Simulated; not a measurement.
## Run report: K8Nb8AlO24, single-point calculation (part 1 of 2)

K8Nb8AlO24 (defect cell, 41 atoms in the cell), computed with DFT, HSE06, PAW, plane waves (unnamed code).

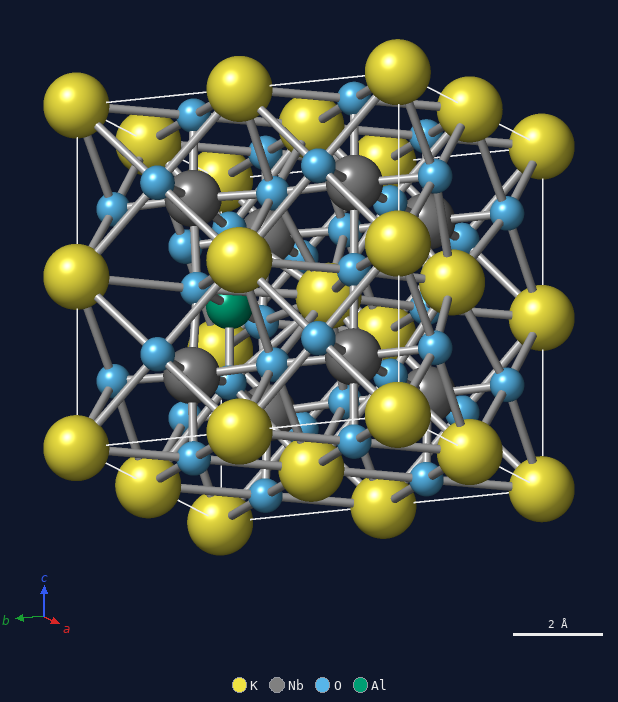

The structure (ball-and-stick view of the cell of the calculation, seen at an oblique angle).

Input file
```yaml
crystal:
  lattice:
    - [7.972960, 0.000000, 0.000000]
    - [0.000000, 7.972960, 0.000000]
    - [0.000000, 0.000000, 7.972960]
  atoms:
    - { symbol: K, position: [0.000695, 0.003514, 0.000625] }
    - { symbol: K, position: [0.000760, 0.003533, 0.500518] }
    - { symbol: K, position: [0.999843, 0.495529, 0.999664] }
    - { symbol: K, position: [0.999690, 0.496122, 0.499850] }
    - { symbol: K, position: [0.500501, 0.003528, 0.000642] }
    - { symbol: K, position: [0.501188, 0.058532, 0.501147], spin: 0.143 }
    - { symbol: K, position: [0.499934, 0.496103, 0.999491] }
    - { symbol: K, position: [0.498958, 0.442118, 0.498941], spin: 0.143 }
    - { symbol: Nb, position: [0.247489, 0.251688, 0.247807] }
    - { symbol: Nb, position: [0.246907, 0.248440, 0.753600] }
    - { symbol: Nb, position: [0.240440, 0.751645, 0.240282] }
    - { symbol: Nb, position: [0.243211, 0.748475, 0.757111] }
    - { symbol: Nb, position: [0.753296, 0.247532, 0.246465] }
    - { symbol: Nb, position: [0.752704, 0.249581, 0.752243] }
    - { symbol: Nb, position: [0.757259, 0.747593, 0.243156] }
    - { symbol: Nb, position: [0.760003, 0.749714, 0.759989] }
    - { symbol: O, position: [0.248558, 0.250159, 0.000297] }
    - { symbol: O, position: [0.246704, 0.249528, 0.500138] }
    - { symbol: O, position: [0.250101, 0.750151, 0.000129] }
    - { symbol: O, position: [0.275875, 0.750689, 0.500182], spin: 0.143 }
    - { symbol: O, position: [0.751683, 0.250574, 0.999946] }
    - { symbol: O, position: [0.753444, 0.251289, 0.500128] }
    - { symbol: O, position: [0.750471, 0.751025, 0.000272] }
    - { symbol: O, position: [0.724719, 0.750887, 0.500240], spin: 0.143 }
    - { symbol: O, position: [0.000319, 0.250332, 0.248198] }
    - { symbol: O, position: [0.999972, 0.250365, 0.751763] }
    - { symbol: O, position: [0.000236, 0.750280, 0.249780] }
    - { symbol: O, position: [0.000197, 0.750778, 0.750546] }
    - { symbol: O, position: [0.500243, 0.249633, 0.246809] }
    - { symbol: O, position: [0.500066, 0.251224, 0.753055] }
    - { symbol: O, position: [0.500330, 0.751042, 0.275878], spin: 0.143 }
    - { symbol: O, position: [0.500164, 0.750718, 0.724600], spin: 0.143 }
    - { symbol: O, position: [0.249874, 0.998708, 0.249833] }
    - { symbol: O, position: [0.250347, 0.999074, 0.751109] }
    - { symbol: O, position: [0.249868, 0.501818, 0.249770] }
    - { symbol: O, position: [0.249167, 0.501645, 0.749964] }
    - { symbol: O, position: [0.751110, 0.999254, 0.250596] }
    - { symbol: O, position: [0.750559, 0.999308, 0.750907] }
    - { symbol: O, position: [0.749971, 0.501823, 0.249421] }
    - { symbol: O, position: [0.750373, 0.502380, 0.750626] }
    - { symbol: Al, position: [0.500261, 0.750437, 0.500196], spin: 0.143 }
  symmetry: { detect: false }
kpoints:
  mp_grid: { grid: [1, 1, 1], shift: [0.25, 0.25, 0.25] }
hamiltonian:
  xc: hse06
magnetization:
  spin_polarized: true
scf:
  occupations: { method: fermi_dirac, width: 0.01 }
output:
  forces: true
  eigenvalues: true
  populations: true
  eigenstates: { kpoints: [[0.25, 0.25, 0.25]], e_range: [-6.0, 6.0], localisation: true }
```

Machine: 8 threads of Intel Xeon, 14 GiB of memory available, shared host.

Run as:
```bash
dft run in.yaml --threads 8 --pin off --max-ram 13300MiB --runs-dir r --events-out ev --progress --plain
```

What the program printed
```
Pseudopotentials: kind: paw
Functional definition: HSE06
  parameter a = 0.25
  parameter omega = 0.11/bohr
  exchange = pbe_x - a*pbe_x_sr(omega) + a*exact_x_sr(omega)
  correlation = pbe_c
Crystal: 41 atoms, lattice volume = 506.826 Å³
Basis set: ecut = 420 eV, 9843 PW (Γ), exchange–correlation on 108×108×108 points (8 copies of the dense FFT grid, shifted against one another)
Bands: 204, of which v1, the nominal top of the filled ones, is band 162 counted from 1 (161 counted from 0)
Symmetry: 1 space group operations
k-points: 1
Non-local potential: K, projectors of the file, l = 0: 3, l = 1: 2, l = 2: 2
Non-local potential: Nb, projectors of the file, l = 0: 3, l = 1: 2, l = 2: 2, l = 3: 1
Non-local potential: O, projectors of the file, l = 0: 2, l = 1: 2, l = 2: 1
Non-local potential: Al, projectors of the file, l = 0: 2, l = 1: 2, l = 2: 1
PAW form: soft (Blöchl's): semilocal exchange-correlation on the pseudo side does not see the compensation charge
PAW frozen core: K, regenerated for the run's functional, and the local potential with it (the file was generated under x = pbe(κ = 0.804, μ = 0.2195149727645171), c = pbe(β = 0.06672455060314922))
PAW frozen core: Nb, regenerated for the run's functional, and the local potential with it (the file was generated under x = pbe(κ = 0.804, μ = 0.2195149727645171), c = pbe(β = 0.06672455060314922))
PAW frozen core: O, regenerated for the run's functional, and the local potential with it (the file was generated under x = pbe(κ = 0.804, μ = 0.2195149727645171), c = pbe(β = 0.06672455060314922))
PAW frozen core: Al, regenerated for the run's functional, and the local potential with it (the file was generated under x = pbe(κ = 0.804, μ = 0.2195149727645171), c = pbe(β = 0.06672455060314922))
PAW one-centre angular grid: K, 110 points (default); XC on 64 Gauss nodes
PAW one-centre angular grid: Nb, 590 points (default); XC on 64 Gauss nodes
PAW one-centre angular grid: O, 110 points (default); XC on 96 Gauss nodes
PAW one-centre angular grid: Al, 110 points (default); XC on 64 Gauss nodes
Initial density: superposition of atomic densities (chi_scale 0.1, normalization cell, long waves kept (reshape's long-wave potential 0.08 eV rms))
Starting moments: Σ|m| = 1.001 μB on 7 of 41 sites
Initial wavefunctions: pseudopotential atomic-orbital guess
Functional: x = pbe(κ = 0.804, μ = 0.2195149727645171), c = pbe(β = 0.06672455060314922), warm-up for x = pbe(κ = 0.804, μ = 0.2195149727645171) + 0.25 (exact − pbe) at short range (hse, ω = 0.20786987370883472 Å⁻¹), c = pbe(β = 0.06672455060314922); HSE06 as pw.x's `hse` composes it (authors' and Libxc's form: `xc: wpbeh`)
iter 1 solved again at ethr=1.40e-2 eV; its pass at ethr=1.00e-1 eV (dr2=4.52e1 eV) is discarded
SCF iter   1: F=—  HF=-62925.327855 eV  |F-HF|=—  |Δ(HF+E_count)|=         —  Δρ=3.81e-2 (↑3.65e-2 ↓3.81e-2)  dr2=4.56e1  dr2_m=7.94e-2  M=0.116 μB ∫|m|=0.196 μB  β_m=0.30  ethr=1.40e-2  ⟨swp⟩=8.0  Hψ=2090  notcnv=0
preconditioner: auto → Kerker (q_TF=auto, 2.531 Å⁻¹)  [metal: Δε(μ)=0.005 eV  Ē_g=13.901 eV  σ=0.010 eV  W_gap=0.11  n_scr=146 (ndim 8)  ℏωp=25.7 eV  f_vac=0.000  D(μ)=50.09/eV (n_scr^D=618)]
spin=Collinear: Kerker preconditioning applied to the charge; magnetization (m = ρ↑ − ρ↓) channel mixes plain (no charge-response kernel on spin).
SCF iter   2: F=—  HF=-62919.697863 eV  |F-HF|=—  |Δ(HF+E_count)|=    5.63e0  Δρ=2.63e-2 (↑2.53e-2 ↓2.63e-2)  dr2=2.29e1  dr2_m=4.20e-2  M=0.217 μB ∫|m|=0.258 μB  β_m=0.30  ethr=1.40e-2  ⟨swp⟩=5.0  Hψ=833  notcnv=0  defer=5
SCF iter   3: F=—  HF=-62916.206130 eV  |F-HF|=—  |Δ(HF+E_count)|=    3.49e0  Δρ=1.67e-2 (↑1.67e-2 ↓1.64e-2)  dr2=5.98e0  dr2_m=2.43e-2  M=0.327 μB ∫|m|=0.357 μB  β_m=0.30  ethr=7.10e-3  ⟨swp⟩=7.0  Hψ=1014  notcnv=0
SCF iter   4: F=—  HF=-62915.540754 eV  |F-HF|=—  |Δ(HF+E_count)|=   6.65e-1  Δρ=1.04e-2 (↑9.89e-3 ↓1.04e-2)  dr2=2.78e0  dr2_m=1.74e-2  M=0.520 μB ∫|m|=0.539 μB  β_m=0.30  ethr=1.85e-3  ⟨swp⟩=5.0  Hψ=857  notcnv=0
SCF iter   5: F=—  HF=-62915.161688 eV  |F-HF|=—  |Δ(HF+E_count)|=   3.79e-1  Δρ=1.20e-2 (↑1.20e-2 ↓1.11e-2)  dr2=8.75e0  dr2_m=1.84e-2  M=0.731 μB ∫|m|=0.750 μB  β_m=0.30  ethr=8.62e-4  ⟨swp⟩=8.0  Hψ=1191  notcnv=0  defer=2
SCF iter   6: F=—  HF=-62914.900936 eV  |F-HF|=—  |Δ(HF+E_count)|=   2.61e-1  Δρ=6.03e-3 (↑5.10e-3 ↓6.03e-3)  dr2=1.47e0  dr2_m=1.76e-2  M=0.876 μB ∫|m|=0.897 μB  β_m=0.30  ethr=8.62e-4  ⟨swp⟩=4.0  Hψ=822  notcnv=0  defer=2
SCF iter   7: F=—  HF=-62914.943430 eV  |F-HF|=—  |Δ(HF+E_count)|=   4.25e-2  Δρ=5.96e-3 (↑5.96e-3 ↓5.85e-3)  dr2=1.34e0  dr2_m=1.40e-2  M=0.973 μB ∫|m|=1.008 μB  β_m=0.30  ethr=4.55e-4  ⟨swp⟩=6.0  Hψ=941  notcnv=0
Mixer restart at iter 7: flushing history
spin-set hold released at iteration 7 (site moments contracting): the magnetisation degrees of freedom join the quasi-Newton model from the next iteration; the mixer history was flushed
SCF iter   8: F=—  HF=-62914.823671 eV  |F-HF|=—  |Δ(HF+E_count)|=   1.20e-1  Δρ=3.90e-3 (↑3.65e-3 ↓3.90e-3)  dr2=5.12e-1  dr2_m=8.81e-3  M=0.995 μB ∫|m|=1.041 μB  β_m=0.51  ethr=4.14e-4  ⟨swp⟩=4.0  Hψ=826  notcnv=0
SCF iter   9: F=—  HF=-62914.848775 eV  |F-HF|=—  |Δ(HF+E_count)|=   2.51e-2  Δρ=6.90e-3 (↑5.62e-3 ↓6.90e-3)  dr2=2.71e0  dr2_m=7.55e-3  M=1.204 μB ∫|m|=1.276 μB  β_m=0.63  ethr=1.58e-4  ⟨swp⟩=6.0  Hψ=954  notcnv=0  recentre
iter 10 solved again at ethr=1.34e-5 eV; its pass at ethr=1.58e-4 eV (dr2=4.33e-2 eV) is discarded
SCF iter  10: F=—  HF=-62914.792287 eV  |F-HF|=—  |Δ(HF+E_count)|=   5.65e-2  Δρ=1.35e-3 (↑1.35e-3 ↓1.24e-3)  dr2=4.35e-2  dr2_m=2.38e-3  M=1.054 μB ∫|m|=1.144 μB  β_m=0.81  ethr=1.34e-5  ⟨swp⟩=6.5  Hψ=1725  notcnv=0  defer=1
SCF iter  11: F=—  HF=-62914.796901 eV  |F-HF|=—  |Δ(HF+E_count)|=   4.61e-3  Δρ=1.84e-3 (↑1.84e-3 ↓1.80e-3)  dr2=1.61e-1  dr2_m=4.61e-3  M=1.407 μB ∫|m|=1.514 μB  β_m=0.75  ethr=1.34e-5  ⟨swp⟩=8.0  Hψ=994  notcnv=0  recentre
SCF iter  12: F=—  HF=-62914.796220 eV  |F-HF|=—  |Δ(HF+E_count)|=   6.81e-4  Δρ=1.53e-3 (↑1.53e-3 ↓1.32e-3)  dr2=8.60e-2  dr2_m=4.50e-3  M=1.571 μB ∫|m|=1.686 μB  β_m=0.46  ethr=1.34e-5  ⟨swp⟩=4.0  Hψ=830  notcnv=0
SCF iter  13: F=—  HF=-62914.829361 eV  |F-HF|=—  |Δ(HF+E_count)|=   3.31e-2  Δρ=5.51e-3 (↑4.46e-3 ↓5.51e-3)  dr2=8.80e-1  dr2_m=5.65e-2  M=2.919 μB ∫|m|=3.031 μB  β_m=0.91  ethr=1.34e-5  ⟨swp⟩=6.0  Hψ=913  notcnv=0  recentre
SCF iter  14: F=—  HF=-62914.830870 eV  |F-HF|=—  |Δ(HF+E_count)|=   1.51e-3  Δρ=5.61e-3 (↑4.61e-3 ↓5.61e-3)  dr2=9.08e-1  dr2_m=5.84e-2  M=2.924 μB ∫|m|=3.040 μB  β_m=0.96  ethr=1.34e-5  ⟨swp⟩=2.0  Hψ=815  notcnv=0
SCF iter  15: F=—  HF=-62914.825098 eV  |F-HF|=—  |Δ(HF+E_count)|=   5.77e-3  Δρ=5.51e-3 (↑4.55e-3 ↓5.51e-3)  dr2=8.55e-1  dr2_m=5.70e-2  M=2.864 μB ∫|m|=2.979 μB  β_m=0.98  ethr=1.34e-5  ⟨swp⟩=2.0  Hψ=780  notcnv=0
SCF iter  16: F=—  HF=-62914.839727 eV  |F-HF|=—  |Δ(HF+E_count)|=   1.46e-2  Δρ=5.81e-3 (↑4.76e-3 ↓5.81e-3)  dr2=9.77e-1  dr2_m=6.01e-2  M=2.967 μB ∫|m|=3.091 μB  β_m=0.20  ethr=1.34e-5  ⟨swp⟩=2.0  Hψ=811  notcnv=0
SCF iter  17: F=—  HF=-62914.806672 eV  |F-HF|=—  |Δ(HF+E_count)|=   3.31e-2  Δρ=3.92e-3 (↑3.16e-3 ↓3.92e-3)  dr2=4.31e-1  dr2_m=2.92e-2  M=2.534 μB ∫|m|=2.670 μB  β_m=0.33  ethr=1.34e-5  ⟨swp⟩=6.0  Hψ=909  notcnv=0
SCF iter  18: F=—  HF=-62914.802283 eV  |F-HF|=—  |Δ(HF+E_count)|=   4.39e-3  Δρ=2.08e-3 (↑1.73e-3 ↓2.08e-3)  dr2=1.15e-1  dr2_m=4.84e-3  M=1.091 μB ∫|m|=1.350 μB  β_m=0.79  ethr=1.34e-5  ⟨swp⟩=5.0  Hψ=890  notcnv=0
Initial density: handed on by an earlier stage of this run
Starting moments: Σ|m| = 1.001 μB on 7 of 41 sites; this step starts from the density that it was given
Initial wavefunctions: those handed on with the density
Functional: x = pbe(κ = 0.804, μ = 0.2195149727645171) + 0.25 (exact − pbe) at short range (hse, ω = 0.20786987370883472 Å⁻¹), c = pbe(β = 0.06672455060314922); HSE06 as pw.x's `hse` composes it (authors' and Libxc's form: `xc: wpbeh`)
Exchange kernel: α = 0.2500, screened, ω = 0.2079 Å⁻¹, Wigner–Seitz truncation, v(0) = 776.4164 eV·Å³, q-mesh 1×1×1, nearest image of the exchange supercell L = 7.97 Å, pair-density grid 40×40×40, without the augmentation charges, whose exchange is taken in its separable form (sized by the pseudopotential files, 54×54×54 at the most)
Frozen-core exchange: fock
preconditioner: auto → none  [insulator: Δε(μ)=0.517 eV  Ē_g=15.276 eV  σ=0.010 eV  W_gap=1.00  n_scr=146 (ndim 8)  ℏωp=25.7 eV  f_vac=0.016  D(μ)=0.00/eV (n_scr^D=0)]
hybrid outer 1: dexx = +4.096e-1 eV, tail = 3.03e-4 eV
preconditioner: auto → none  [insulator: Δε(μ)=0.735 eV  Ē_g=15.015 eV  σ=0.010 eV  W_gap=1.00  n_scr=146 (ndim 8)  ℏωp=25.7 eV  f_vac=0.017  D(μ)=0.00/eV (n_scr^D=0)]
Mixer restart at iter 25: flushing history
hybrid outer 2: dexx = +9.631e-2 eV, tail = 3.80e-3 eV, Δε = 1.52e-1 eV (about 1.49e-1 eV left of the loop's levels), ΔF = 1.24e-1 eV/Å (tail 1.39e0)
preconditioner: auto → none  [insulator: Δε(μ)=0.752 eV  Ē_g=15.016 eV  σ=0.010 eV  W_gap=1.00  n_scr=146 (ndim 8)  ℏωp=25.7 eV  f_vac=0.017  D(μ)=0.00/eV (n_scr^D=0)]
Mixer restart at iter 9: flushing history
Mixer restart at iter 32: flushing history
hybrid outer 3: dexx = +1.357e-2 eV, tail = 5.84e-4 eV, Δε = 6.76e-2 eV (about 1.36e-2 eV left of the loop's levels), ΔF = 9.81e-2 eV/Å (tail 9.23e-2)
preconditioner: auto → none  [insulator: Δε(μ)=0.763 eV  Ē_g=15.017 eV  σ=0.010 eV  W_gap=1.00  n_scr=146 (ndim 8)  ℏωp=25.7 eV  f_vac=0.017  D(μ)=0.00/eV (n_scr^D=0)]
SCF iter   2: F=—  HF=-62934.541040 eV  |F-HF|=—  |Δ(HF+E_count)|=   1.15e-8  Δρ=1.63e-6 (↑1.63e-6 ↓1.61e-6)  dr2=1.12e-8  dr2_m=1.13e-8  M=1.000 μB ∫|m|=1.999 μB  β_m=0.35  ethr=5.53e-12  ⟨swp⟩=4.0  Hψ=911  notcnv=0
SCF iter   3: F=—  HF=-62934.541040 eV  |F-HF|=—  |Δ(HF+E_count)|=   6.48e-9  Δρ=1.11e-6 (↑1.11e-6 ↓1.10e-6)  dr2=9.26e-9  dr2_m=5.34e-9  M=1.000 μB ∫|m|=1.999 μB  β_m=0.45  ethr=4.14e-12 (applied; sched 1.38e-12)  ⟨swp⟩=3.0  Hψ=745  notcnv=0
SCF iter   4: F=—  HF=-62934.541040 eV  |F-HF|=—  |Δ(HF+E_count)|=   6.05e-9  Δρ=2.06e-7 (↑2.06e-7 ↓1.30e-7)  dr2=7.69e-9  dr2_m=9.35e-11  M=1.000 μB ∫|m|=1.999 μB  β_m=0.43  ethr=4.21e-12 (applied; sched 1.00e-12)  ⟨swp⟩=3.0  Hψ=761  notcnv=0
SCF iter   5: F=—  HF=-62934.541040 eV  |F-HF|=—  |Δ(HF+E_count)|=   3.79e-8  Δρ=5.36e-7 (↑5.36e-7 ↓4.56e-7)  dr2=3.17e-9  dr2_m=9.12e-10  M=1.000 μB ∫|m|=1.999 μB  β_m=0.43  ethr=4.53e-12 (applied; sched 1.00e-12)  ⟨swp⟩=4.0  Hψ=820  notcnv=0
SCF iter   6: F=—  HF=-62934.541040 eV  |F-HF|=—  |Δ(HF+E_count)|=  3.93e-10  Δρ=3.03e-7 (↑3.03e-7 ↓2.36e-7)  dr2=2.30e-9  dr2_m=3.01e-10  M=1.000 μB ∫|m|=1.999 μB  β_m=0.69  ethr=4.05e-12 (applied; sched 1.00e-12)  ⟨swp⟩=2.0  Hψ=731  notcnv=0
SCF iter   7: F=—  HF=-62934.541040 eV  |F-HF|=—  |Δ(HF+E_count)|=   6.19e-9  Δρ=4.22e-7 (↑4.09e-7 ↓4.22e-7)  dr2=3.72e-9  dr2_m=5.23e-10  M=1.000 μB ∫|m|=1.999 μB  β_m=0.69  ethr=4.06e-12 (applied; sched 1.00e-12)  ⟨swp⟩=3.0  Hψ=733  notcnv=0
SCF iter   8: F=—  HF=-62934.541040 eV  |F-HF|=—  |Δ(HF+E_count)|=  2.55e-10  Δρ=1.48e-7 (↑1.48e-7 ↓1.23e-7)  dr2=2.69e-9  dr2_m=2.40e-11  M=1.000 μB ∫|m|=1.999 μB  β_m=0.52  ethr=4.06e-12 (applied; sched 1.00e-12)  ⟨swp⟩=3.0  Hψ=733  notcnv=0
SCF iter   9: F=—  HF=-62934.541040 eV  |F-HF|=—  |Δ(HF+E_count)|=  1.46e-10  Δρ=6.20e-8 (↑6.20e-8 ↓5.64e-8)  dr2=1.81e-9  dr2_m=1.52e-11  M=1.000 μB ∫|m|=1.999 μB  β_m=0.63  ethr=4.05e-12 (applied; sched 1.00e-12)  ⟨swp⟩=2.0  Hψ=731  notcnv=0
Mixer restart at iter 9: flushing history
SCF iter  10: F=—  HF=-62934.541040 eV  |F-HF|=—  |Δ(HF+E_count)|=   4.22e-9  Δρ=3.53e-7 (↑3.53e-7 ↓2.92e-7)  dr2=1.48e-9  dr2_m=3.84e-10  M=1.000 μB ∫|m|=1.999 μB  β_m=0.63  ethr=4.06e-12 (applied; sched 1.00e-12)  ⟨swp⟩=3.0  Hψ=733  notcnv=0
SCF iter  11: F=—  HF=-62934.541040 eV  |F-HF|=—  |Δ(HF+E_count)|=   2.26e-9  Δρ=3.52e-7 (↑3.52e-7 ↓2.17e-7)  dr2=1.49e-9  dr2_m=3.11e-10  M=1.000 μB ∫|m|=1.999 μB  β_m=0.81  ethr=4.05e-12 (applied; sched 1.00e-12)  ⟨swp⟩=2.0  Hψ=731  notcnv=0
SCF iter  12: F=—  HF=-62934.541040 eV  |F-HF|=—  |Δ(HF+E_count)|=   2.74e-9  Δρ=4.63e-7 (↑3.09e-7 ↓4.63e-7)  dr2=5.71e-9  dr2_m=3.67e-10  M=1.000 μB ∫|m|=1.999 μB  β_m=0.80  ethr=4.06e-12 (applied; sched 1.00e-12)  ⟨swp⟩=3.0  Hψ=733  notcnv=0  recentre
```
